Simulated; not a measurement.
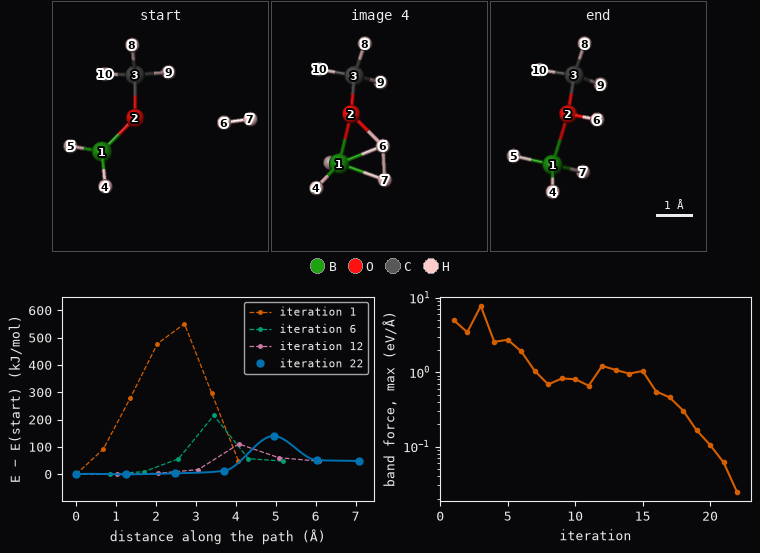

A search for the minimum-energy path of CH₇BO, made up of CH5BO and H$_{2}$ by the nudged elastic band. Images are numbered from 0 (start) to 6 (end). The plot follows the band through its iterations. A ball-and-stick model, seen from a free direction.

Computed with an electronic-structure code, RKS PBE0-D4/def2-SVP. Settings: 5 movable images; climbing image.

Judge this run.

Answer. The run is converged, with reservations. The band converged in 22 iterations. The largest component of the band force went from 5 to 0.024 eV/Å. The climbing image converged on the top of the path. The largest force component is 0.39 eV/Å at the start and 0.38 eV/Å at the end; unless such forces sit on atoms held in place, that end is no minimum, and the barrier measured from it can be far off. The first iteration put the highest image at 551.2 kJ/mol. The energy climbs by 139.9 kJ/mol to image 4 and then falls by 92.0 kJ/mol, so the end point sits at +47.9 kJ/mol. Image 1 lies below both ends, at −0.6 kJ/mol, so an end isn't at the bottom of its valley.

Limits of the set-up: the start holds two separate molecules, 2.6 Å apart at their closest, whose relative position is a soft coordinate.

Cost: 85 s on 2 threads of AMD EPYC 9R45 96-Core, on a shared host.
